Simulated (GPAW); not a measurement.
# A Mn chain with one O atom in line: converging a transmission, part 4 of 6

How do the numerical settings move the conductance of a Mn chain with one O atom in line?

GPAW 26.7.0; GPAW LCAO, PAW setups; Landauer transmission from Green's functions with principal layers (ASE), zero bias.

So far, conductance (G₀): step 2 (the reference run) 1.22; step 8 (smearing 0.01 eV) 1.46; step 9 (smearing 0.03 eV) 1.39; step 10 (smearing 0.2 eV) 1.03; step 11 (smearing 0.4 eV) 0.374.

### Step 12. Convergence in the smearing

The runs and the base run on one axis.

This step: convergence of the conductance (GPAW 26.7.0).

The conductance by smearing:

| smearing (eV) | conductance (G₀) |
| --- | --- |
| 0.010 | 1.46 |
| 0.030 | 1.39 |
| 0.100 | 1.22 |
| 0.200 | 1.03 |
| 0.400 | 0.374 |

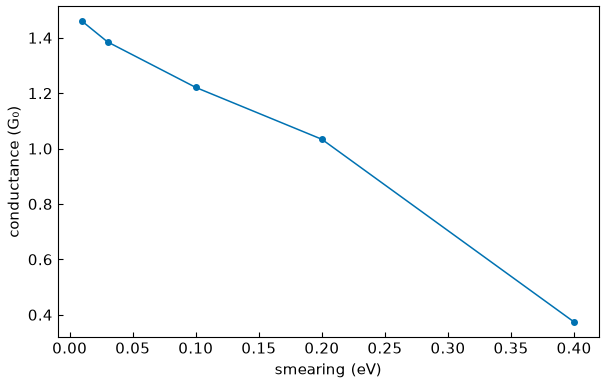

Conductance against smearing.

### Step 13. Varying the broadening: eta = 1e-06

The broadening keeps the Green's functions finite; too large a value absorbs electrons where channels are open and leaks them where none are.

This step: GPAW LCAO, PAW setups; Landauer transmission from Green's functions with principal layers (ASE), zero bias (GPAW 26.7.0).

Input file run.py:

```python
import json
import numpy as np
from ase import Atoms
from ase.transport.calculators import TransportCalculator
from gpaw import GPAW, FermiDirac
from gpaw.lcao.tools import get_lcao_hamiltonian
from scipy.linalg import eigh

# The junction with lead layers at both ends, along the third cell vector
device = Atoms(
    ['Mn', 'Mn', 'Mn', 'Mn', 'Mn', 'Mn', 'O', 'Mn', 'Mn', 'Mn', 'Mn', 'Mn', 'Mn'],
    positions=[
        [4.50000, 4.50000, 1.25000],
        [4.50000, 4.50000, 3.75000],
        [4.50000, 4.50000, 6.25000],
        [4.50000, 4.50000, 8.75000],
        [4.50000, 4.50000, 11.25000],
        [4.50000, 4.50000, 13.75000],
        [4.50000, 4.50000, 15.43990],
        [4.50000, 4.50000, 17.12980],
        [4.50000, 4.50000, 19.62980],
        [4.50000, 4.50000, 22.12980],
        [4.50000, 4.50000, 24.62980],
        [4.50000, 4.50000, 27.12980],
        [4.50000, 4.50000, 29.62980]],
    cell=[[9.0, 0.0, 0.0], [0.0, 9.0, 0.0], [0.0, 0.0, 30.8798]],
    pbc=True,
    magmoms=[4.0, 4.0, 4.0, 4.0, 4.0, 4.0, 0.0, 4.0, 4.0, 4.0, 4.0, 4.0, 4.0])

# One principal layer of the lead: the first 4 atoms of the device
lead = Atoms(
    ['Mn', 'Mn', 'Mn', 'Mn'],
    positions=[
        [4.50000, 4.50000, 1.25000],
        [4.50000, 4.50000, 3.75000],
        [4.50000, 4.50000, 6.25000],
        [4.50000, 4.50000, 8.75000]],
    cell=[[9.0, 0.0, 0.0], [0.0, 9.0, 0.0], [0.0, 0.0, 10.0]],
    pbc=True,
    magmoms=[4.0, 4.0, 4.0, 4.0])

settings = dict(mode='lcao', basis='dzp', xc='LDA', h=0.18,
                occupations=FermiDirac(0.1), maxiter=250,
                mixer=dict(beta=0.05, nmaxold=8, weight=100.0),
                convergence=dict(density=0.0001))
energies = np.arange(-2, 2 + 1e-9, 0.05)
eta = 1e-06
n1, n2 = 1, 1
# k and -k transmit alike, so half of the mesh across the current serves
mesh = [(i, j) for i in range(n1) for j in range(n2) if (i, j) <= (-i % n1, -j % n2)]
weights = np.array([1 if (i, j) == (-i % n1, -j % n2) else 2 for i, j in mesh]) / (n1 * n2)


def ground_state(atoms, size, txt):
    atoms.calc = GPAW(kpts={'size': size, 'gamma': True}, symmetry={'tolerance': 1e-3}, txt=txt, **settings)
    atoms.get_potential_energy()
    return atoms.calc.get_fermi_level()


def blocks(atoms, fermi, points, nz, cells):
    """H - E_F S and S between cell 0 and the cells above it, at each point across the current."""
    kz = np.arange(nz) / nz
    calc = atoms.calc.fixed_density(kpts=[(*k, z) for k in points for z in kz], symmetry='off', txt=None)
    H, S = get_lcao_hamiltonian(calc)
    H = (H - fermi * S).reshape(len(H), len(points), nz, *S.shape[1:])
    S = S.reshape(H.shape[1:])
    phases = [np.exp(-2j * np.pi * kz * R) / nz for R in cells]
    return [(np.einsum('skzij,z->ksij', H, p), np.einsum('kzij,z->kij', S, p)) for p in phases]


def pair(a, b):
    return np.block([[a, b], [b.T.conj(), a]])


def count_channels(h, s, cells, nk=240):
    """Half the number of times that the lead's bands cross each energy, unfolded to its shortest repeat."""
    b = len(h) // cells
    bands = []
    for k in (np.arange(nk + 1) + 0.5) / nk:
        hk, sk = h[:b, :b].copy(), s[:b, :b].copy()
        for R in range(1, cells):
            phase, block = np.exp(2j * np.pi * k * R), slice(R * b, (R + 1) * b)
            hk += h[:b, block] * phase + (h[:b, block] * phase).T.conj()
            sk += s[:b, block] * phase + (s[:b, block] * phase).T.conj()
        bands.append(eigh(hk, sk, eigvals_only=True))
    below = np.array(bands)[:, :, None] < energies
    return (below[1:] != below[:-1]).sum((0, 1)) / 2


fermi_lead = ground_state(lead, (1, 1, 11), 'lead.txt')
fermi_device = ground_state(device, (1, 1, 3), 'device.txt')
T, channels, eigen, tail, misfit, shifts = [], [], [], 0.0, 0.0, []
for first in range(0, len(mesh), 328):
    points = [(i / n1, j / n2) for i, j in mesh[first:first + 328]]
    (H0k, S0k), (H1k, S1k), (H2k, _) = blocks(lead, fermi_lead, points, 5, range(3))
    [(Hk, Sk)] = blocks(device, fermi_device, points, 2, [0])
    tail = max(tail, abs(H2k).max())
    for H0, S0, H1, S1, H, S in zip(H0k, S0k, H1k, S1k, Hk, Sk):
        n = len(S0)
        # Shift the lead onto the potential of the device's first layer
        shift = ((H[:, 0, 0] - H0[:, 0, 0]) / S0[0, 0]).real.mean()
        shifts.append(shift)
        misfit = max(misfit, abs(H[:, :n, :n] - H0 - shift * S0).max())
        Tk, Ck, Ek = [], [], []
        for s in range(len(H)):
            t = s % len(H0)  # a lead without moments serves both spins
            h1, s1 = pair(H0[t] + shift * S0, H1[t] + shift * S1), pair(S0, S1)
            leads = dict(h1=h1, s1=s1, energies=energies, eta=eta, eta1=eta, eta2=eta)
            calc = TransportCalculator(h=H[s], s=S, eigenchannels=0, **leads)
            Tk.append(calc.get_transmission())
            Ck.append(count_channels(h1, s1, 8))
        T.append(Tk)
        channels.append(Ck)
        eigen.append(Ek)
T, channels = np.array(T), np.array(channels)
mean, open_channels = np.einsum('kse,k->se', T, weights), np.einsum('kse,k->se', channels, weights)

print(f'basis functions: device {len(S)}, principal layer {n}')
print(f'Fermi level: lead {fermi_lead:.4f} eV, device {fermi_device:.4f} eV; lead shifted by {np.mean(shifts):.4f} eV')
print(f'largest coupling past the next layer {tail:.2e} eV, largest misfit of the first layer {misfit:.3f} eV')
print('  E-E_F (eV)   ' + 'T up        T down      channels up  channels down')
for e, t, c in zip(energies, mean.T, open_channels.T):
    print(f'{e:10.3f}  ', *[f'{x:11.4e}' for x in t], *[f'{x:9.4f}' for x in c])

kT = 8.617333e-5 * 77
fine = np.linspace(energies[0], energies[-1], 4001)
both = np.exp(np.interp(fine, energies, np.log(np.maximum(mean.sum(0) * 2 / len(mean), 1e-30))))
fermi = lambda mu: 1 / (1 + np.exp(np.clip((fine - mu) / kT, -200, 200)))
slope = fermi(0) * (1 - fermi(0)) / kT
G = np.trapezoid(both * slope, fine) / 2
seebeck = -np.trapezoid(both * slope * fine, fine) / (2 * G * 77) * 1e6
print(f'conductance at 77 K: {G:.5g} G0 a cell; thermopower {seebeck:.4g} uV/K')
bias = [0.1, 0.2, 0.5, 1.0, 1.5, 2.0]
current = [38.74 * np.trapezoid(both * (fermi(V / 2) - fermi(-V / 2)), fine) for V in bias]
for V, I in zip(bias, current):
    print(f'current from the zero-bias T(E) at {V} V: {I:.5g} uA')
zero = abs(energies).argmin()
json.dump(dict(energies=energies.tolist(), T=mean.tolist(), channels=open_channels.tolist(), G=G, seebeck=seebeck,
               bias=bias, current=current, tail=tail, misfit=misfit, shift=np.mean(shifts), n_device=len(S), n_lead=n,
               fermi=[fermi_lead, fermi_device], energy=device.get_potential_energy(),
               moments=device.get_magnetic_moments().tolist(), mesh=mesh, weights=weights.tolist(),
               T_k=T[:, :, zero].tolist(), eigen=np.array(eigen[0]).tolist()), open('result.json', 'w'))
```

On the command line:

```sh
$ OMP_NUM_THREADS=1 OPENBLAS_NUM_THREADS=1 python run.py
```

What it wrote:

```text
basis functions: device 361, principal layer 116
Fermi level: lead -2.4588 eV, device -2.5614 eV; lead shifted by -0.0132 eV
largest coupling past the next layer 1.47e-07 eV, largest misfit of the first layer 0.061 eV
  E-E_F (eV)   T up        T down      [channel counts left out]
    -2.000    2.1376e+00  4.1116e-02
    -1.950    2.0345e+00  4.3083e-02
    -1.900    1.9281e+00  4.4909e-02
    -1.850    1.8205e+00  4.6590e-02
    -1.800    1.6553e+00  4.8126e-02
    -1.750    1.5978e+00  4.9520e-02
    -1.700    1.0292e+00  5.0777e-02
    -1.650    1.3941e+00  5.1907e-02
    -1.600    1.3005e+00  5.2918e-02
    -1.550    1.2100e+00  5.3818e-02
    -1.500    1.1118e+00  5.4615e-02
    -1.450    9.0339e-01  5.5318e-02
    -1.400    7.4693e-01  5.5931e-02
    -1.350    6.4004e-01  5.6461e-02
    -1.300    7.1390e-01  5.6910e-02
    -1.250    8.4646e-01  5.7284e-02
[...]
1.650    3.0275e-01  1.0183e+00
     1.700    2.8554e-01  1.0102e+00
     1.750    2.7433e-01  6.6348e-01
     1.800    2.7187e-01  7.2387e-01
     1.850    2.6808e-01  7.6115e-01
     1.900    2.6313e-01  7.8381e-01
     1.950    2.5719e-01  7.9615e-01
     2.000    2.5044e-01  8.0037e-01
conductance at 77 K: 1.2268 G0 a cell; thermopower -0.1582 uV/K
current from the zero-bias T(E) at 0.1 V: 9.6018 uA
current from the zero-bias T(E) at 0.2 V: 18.087 uA
current from the zero-bias T(E) at 0.5 V: 38.113 uA
current from the zero-bias T(E) at 1.0 V: 70.66 uA
current from the zero-bias T(E) at 1.5 V: 105.7 uA
current from the zero-bias T(E) at 2.0 V: 144.57 uA
```

The job ended after 3.9 min (1 thread of Arm Neoverse V2, shared host; peak memory 2.1 GiB).

This step gave:

| Item | Value |
| --- | --- |
| conductance | 1.227 G₀ |
| largest coupling past the next principal layer | 1.47e-7 eV |
| largest misfit of the first principal layer | 0.06051 eV |
| shift that aligns the lead | -0.01319 eV |
| transmission at the Fermi level, spin up | 0.3529 |
| transmission at the Fermi level, spin down | 2.081 |

Each spin. The transmission, zone mean by energy, zero at the Fermi level:

| energy (eV) | T, spin up | T, spin down |
| --- | --- | --- |
| -2.0000 | 2.14 | 0.0411 |
| -1.7500 | 1.60 | 0.0495 |
| -1.6500 | 1.39 | 0.0519 |
| -1.5000 | 1.11 | 0.0546 |
| -1.2500 | 0.846 | 0.0573 |
| -1.1000 | 0.998 | 0.0580 |
| -1.0000 | 0.931 | 0.0581 |
| -0.7500 | 0.686 | 0.0579 |
| -0.5000 | 0.520 | 0.0606 |
| -0.2500 | 0.418 | 0.0945 |
| 0.0000 | 0.353 | 2.08 |
| 0.2500 | 0.308 | 2.48 |
| 0.5000 | 0.272 | 2.62 |
| 0.7500 | 0.305 | 2.75 |
| 1.0000 | 0.372 | 2.87 |
| 1.0500 | 0.376 | 2.94 |
| 1.1000 | 0.377 | 2.89 |
| 1.2500 | 0.370 | 2.60 |
| 1.5000 | 0.340 | 1.02 |
| 1.7500 | 0.274 | 0.663 |
| 2.0000 | 0.250 | 0.800 |

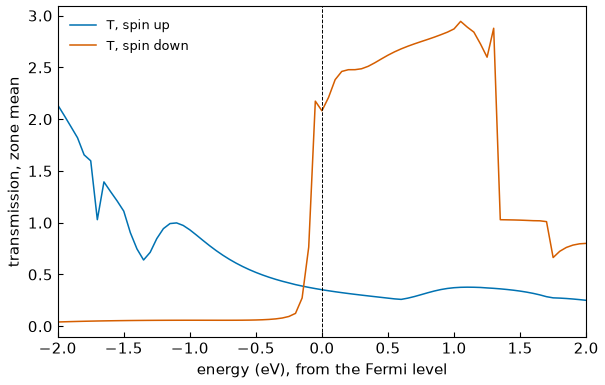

Transmission, zone mean, plotted against energy.

Not self-consistent under bias; the bias window is split evenly. Current through one cell, from the zero-bias transmission against bias:

| bias (V) | current through one cell, from the zero-bias transmission (μA) |
| --- | --- |
| 0.100 | 9.60 |
| 0.200 | 18.1 |
| 0.500 | 38.1 |
| 1.000 | 70.7 |
| 1.500 | 106 |
| 2.000 | 145 |

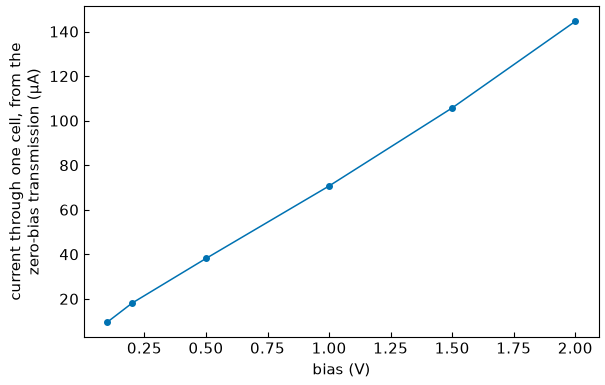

Current through one cell, from the zero-bias transmission against bias.

The conductance, 1.23 G₀, lies 0.5 % above that of the base run.

### Step 14. Varying the broadening: eta = 0.001

Edit run.py of step 13 so:

```diff
@@ -46,3 +46,3 @@
 energies = np.arange(-2, 2 + 1e-9, 0.05)
-eta = 1e-06
+eta = 0.001
 n1, n2 = 1, 1
```

What it wrote:

```text
basis functions: device 361, principal layer 116
Fermi level: lead -2.4588 eV, device -2.5614 eV; lead shifted by -0.0132 eV
largest coupling past the next layer 1.47e-07 eV, largest misfit of the first layer 0.061 eV
  E-E_F (eV)   T up        T down      [channel counts left out]
    -2.000    2.0826e+00  4.0589e-02
    -1.950    1.9819e+00  4.2541e-02
    -1.900    1.8780e+00  4.4356e-02
    -1.850    1.7729e+00  4.6027e-02
    -1.800    1.6051e+00  4.7554e-02
    -1.750    1.5554e+00  4.8941e-02
    -1.700    1.4197e+00  5.0193e-02
    -1.650    1.3563e+00  5.1319e-02
    -1.600    1.2645e+00  5.2326e-02
    -1.550    1.1751e+00  5.3224e-02
    -1.500    1.0767e+00  5.4019e-02
    -1.450    8.6531e-01  5.4721e-02
    -1.400    7.2512e-01  5.5333e-02
    -1.350    6.2333e-01  5.5862e-02
    -1.300    7.0239e-01  5.6312e-02
    -1.250    8.3297e-01  5.6686e-02
[...]
1.650    2.9827e-01  9.9444e-01
     1.700    2.8131e-01  9.2627e-01
     1.750    2.7049e-01  6.4994e-01
     1.800    2.6811e-01  7.1148e-01
     1.850    2.6441e-01  7.4924e-01
     1.900    2.5957e-01  7.7225e-01
     1.950    2.5375e-01  7.8488e-01
     2.000    2.4713e-01  7.8937e-01
conductance at 77 K: 1.1657 G0 a cell; thermopower -0.8372 uV/K
current from the zero-bias T(E) at 0.1 V: 9.0935 uA
current from the zero-bias T(E) at 0.2 V: 17.125 uA
current from the zero-bias T(E) at 0.5 V: 36.497 uA
current from the zero-bias T(E) at 1.0 V: 68.285 uA
current from the zero-bias T(E) at 1.5 V: 102.59 uA
current from the zero-bias T(E) at 2.0 V: 140.66 uA
```

The job ended after 3.6 min (1 thread; peak memory 2.1 GiB).

Numbers from this step:

```
conductance                                : 1.166 G₀
transmission at the Fermi level, spin up   : 0.3502
transmission at the Fermi level, spin down : 1.967
```

Each spin. Table of transmission, zone mean by energy, zero at the Fermi level:

| energy (eV) | T, spin up | T, spin down |
| --- | --- | --- |
| -2.000 | 2.08 | 0.0406 |
| -1.800 | 1.61 | 0.0476 |
| -1.600 | 1.26 | 0.0523 |
| -1.400 | 0.725 | 0.0553 |
| -1.200 | 0.928 | 0.0570 |
| -1.100 | 0.984 | 0.0574 |
| -1.000 | 0.920 | 0.0575 |
| -0.800 | 0.723 | 0.0573 |
| -0.600 | 0.572 | 0.0580 |
| -0.400 | 0.469 | 0.0652 |
| -0.200 | 0.399 | 0.123 |
| 0.000 | 0.350 | 1.97 |
| 0.200 | 0.314 | 2.39 |
| 0.400 | 0.284 | 2.47 |
| 0.600 | 0.257 | 2.61 |
| 0.800 | 0.319 | 2.70 |
| 1.000 | 0.367 | 2.80 |
| 1.050 | 0.371 | 2.83 |
| 1.100 | 0.372 | 2.81 |
| 1.200 | 0.369 | 2.64 |
| 1.400 | 0.350 | 1.01 |
| 1.600 | 0.313 | 1.00 |
| 1.800 | 0.268 | 0.711 |
| 2.000 | 0.247 | 0.789 |

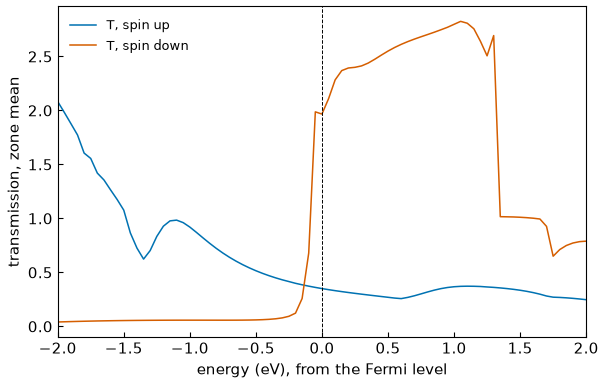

Transmission, zone mean against energy.

Not self-consistent under bias; the bias window is split evenly. Table of current through one cell, from the zero-bias transmission by bias:

| bias (V) | current through one cell, from the zero-bias transmission (μA) |
| --- | --- |
| 0.100 | 9.09 |
| 0.200 | 17.1 |
| 0.500 | 36.5 |
| 1.000 | 68.3 |
| 1.500 | 103 |
| 2.000 | 141 |

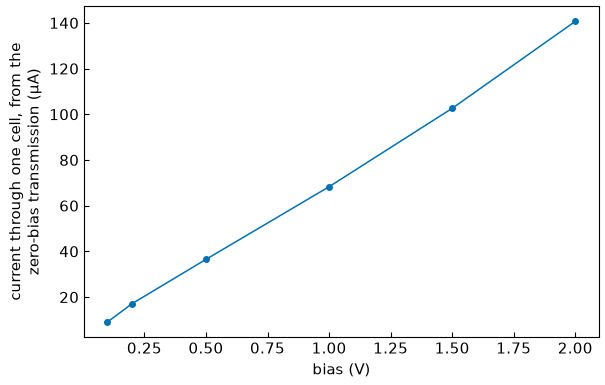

Current through one cell, from the zero-bias transmission against bias.

The conductance, 1.17 G₀, lies 4.5 % below that of the base run.

### Step 15. Varying the broadening: eta = 0.01

Edit run.py of step 14 so:

```diff
@@ -46,3 +46,3 @@
 energies = np.arange(-2, 2 + 1e-9, 0.05)
-eta = 0.001
+eta = 0.01
 n1, n2 = 1, 1
```

What it wrote:

```text
basis functions: device 361, principal layer 116
Fermi level: lead -2.4588 eV, device -2.5614 eV; lead shifted by -0.0132 eV
largest coupling past the next layer 1.47e-07 eV, largest misfit of the first layer 0.061 eV
  E-E_F (eV)   T up        T down      [channel counts left out]
    -2.000    1.6475e+00  3.6138e-02
    -1.950    1.5664e+00  3.7966e-02
    -1.900    1.4827e+00  3.9673e-02
[...]
1.950    2.2480e-01  6.9082e-01
     2.000    2.1922e-01  6.9727e-01
conductance at 77 K: 0.75362 G0 a cell; thermopower -5.417 uV/K
current from the zero-bias T(E) at 0.1 V: 5.7995 uA
current from the zero-bias T(E) at 0.2 V: 11.171 uA
current from the zero-bias T(E) at 0.5 V: 26.032 uA
current from the zero-bias T(E) at 1.0 V: 51.865 uA
current from the zero-bias T(E) at 1.5 V: 80.345 uA
current from the zero-bias T(E) at 2.0 V: 112.03 uA
```

Run time: 3.6 min. Hardware: 1 thread; peak memory 2.1 GiB.

Each spin. Table of transmission, zone mean by energy, zero at the Fermi level:

| energy (eV) | T, spin up | T, spin down |
| --- | --- | --- |
| -2.0000 | 1.65 | 0.0361 |
| -1.7500 | 1.22 | 0.0440 |
| -1.5000 | 0.812 | 0.0489 |
| -1.2500 | 0.722 | 0.0516 |
| -1.1000 | 0.869 | 0.0523 |
| -1.0000 | 0.824 | 0.0524 |
| -0.7500 | 0.623 | 0.0523 |
| -0.5000 | 0.477 | 0.0545 |
| -0.2500 | 0.387 | 0.0833 |
| 0.0000 | 0.327 | 1.19 |
| 0.2500 | 0.286 | 1.80 |
| 0.5000 | 0.251 | 2.01 |
| 0.7500 | 0.270 | 2.16 |
| 1.0000 | 0.324 | 2.22 |
| 1.1000 | 0.329 | 2.19 |
| 1.2500 | 0.323 | 1.83 |
| 1.5000 | 0.294 | 0.893 |
| 1.7500 | 0.238 | 0.544 |
| 2.0000 | 0.219 | 0.697 |

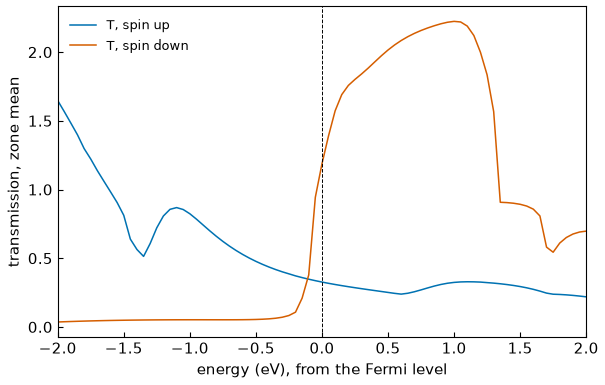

Transmission, zone mean against energy.

The conductance, 0.754 G₀, lies 38 % below that of the base run.

### Step 16. Varying the broadening: eta = 0.05

Edit run.py of step 15 so:

```diff
@@ -46,3 +46,3 @@
 energies = np.arange(-2, 2 + 1e-9, 0.05)
-eta = 0.01
+eta = 0.05
 n1, n2 = 1, 1
```

What it wrote:

```text
basis functions: device 361, principal layer 116
Fermi level: lead -2.4588 eV, device -2.5614 eV; lead shifted by -0.0132 eV
largest coupling past the next layer 1.47e-07 eV, largest misfit of the first layer 0.061 eV
  E-E_F (eV)   T up        T down      [channel counts left out]
    -2.000    5.8898e-01  2.1724e-02
    -1.950    5.5784e-01  2.3055e-02
    -1.900    5.2561e-01  2.4319e-02
[...]
1.950    1.3141e-01  3.9837e-01
     2.000    1.2886e-01  4.0699e-01
conductance at 77 K: 0.22015 G0 a cell; thermopower -5.542 uV/K
current from the zero-bias T(E) at 0.1 V: 1.713 uA
current from the zero-bias T(E) at 0.2 V: 3.4774 uA
current from the zero-bias T(E) at 0.5 V: 9.3245 uA
current from the zero-bias T(E) at 1.0 V: 20.86 uA
current from the zero-bias T(E) at 1.5 V: 34.389 uA
current from the zero-bias T(E) at 2.0 V: 49.581 uA
```

It took 3.6 min on 1 thread; peak memory 2.1 GiB.

The conductance, 0.220 G₀, lies a factor of 5.5 below that of the base run.

### Step 17. Convergence in the broadening

The runs and the base run on one axis.

This step: convergence of the conductance (GPAW 26.7.0).

Conductance against log10 of the broadening in eV:

| log10 of the broadening in eV | conductance (G₀) |
| --- | --- |
| -6.00 | 1.23 |
| -4.00 | 1.22 |
| -3.00 | 1.17 |
| -2.00 | 0.754 |
| -1.30 | 0.220 |

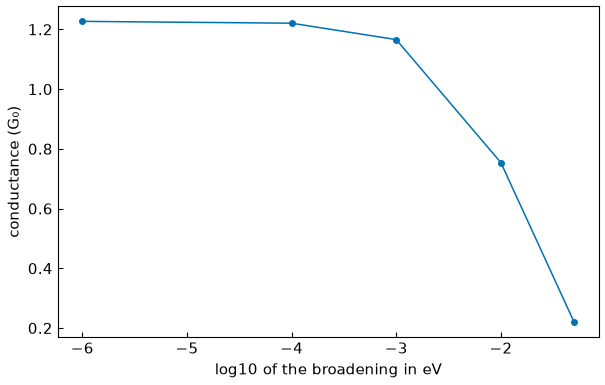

Conductance, plotted against log10 of the broadening in eV.

[end of part 4 of 6]

[Logs are printed without paths, hosts, clocks, repeated set-up lines and the standing remarks that a program may print on its own settings, such as how far it seeks lower states.]

[Hosts, paths, dates, database ids (printed as entryN), source tags and the programs' standing remarks are cut or masked in the printed files.]
